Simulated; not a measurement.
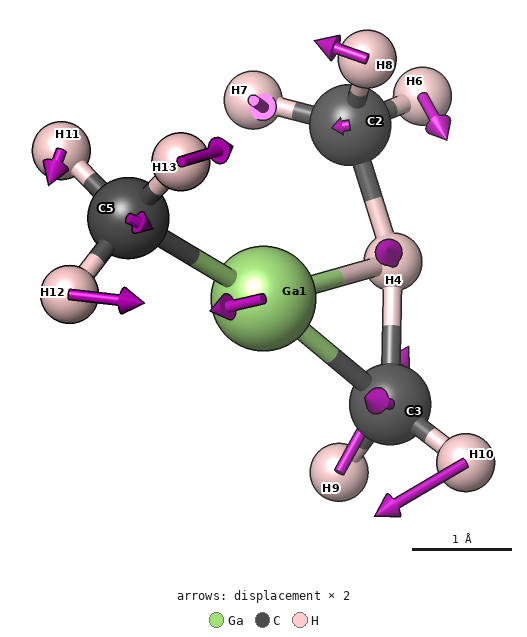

A constrained relaxation of C$_{3}$H$_{9}$Ga. The starting structure is drawn; purple arrows show the displacements, magnified 2 times. The two geometries are superimposed by the best rigid fit.

Style: ball-and-stick. Shown from a free direction.

The reaction that was planned forms C2–H4 and breaks Ga1–C2, C3–H4 (atoms numbered from 1 in input order).

Method: RKS PBE0-D4/def2-SVP. Settings: held fixed: the distance between atoms 2 (C) and 4 (H), the distance between atoms 1 (Ga) and 2 (C), the distance between atoms 3 (C) and 4 (H), counting from 1; force threshold 0.04 eV/Å; at most 150 steps.

Which element moves most?

Hydrogen: up to 0.77 Å, against 0.34 Å for gallium.

What happened in the run?

The energy falls by 50.4 kJ/mol in 9 accepted moves (11 points after the start). The largest force component left free by the constraints goes from 1.2 to 0.022 eV/Å. The line search rejected the trial steps at points 6, 9 of the run, counted from 0. H9 moves most after the best rigid fit: 0.77 Å. By element the largest moves are H 0.77 Å, Ga 0.34 Å, C 0.24 Å. Near-neighbour distances that change, for instance: Ga1–H4 2.018 → 1.862 Å, Ga1–C5 2.101 → 1.954 Å, Ga1–C3 2.009 → 1.871 Å, C2–H6 1.092 → 1.103 Å. Among the angles between lasting bonds that change: C3–Ga1–C5 170.0° → 152.7°, Ga1–C3–H10 118.0° → 124.1°, H9–C3–H10 106.5° → 111.6°.

Cost: the PBE0-D4/def2-SVP run behind this (13 atoms in its input) took 15 s on 8 threads of Intel Xeon Platinum 8488C. The command was `dft run in.yaml --threads 8 --pin off --events-out ev --progress --plain --max-ram 19148MiB`. The host was shared, so the time is rough. The program was a development build.
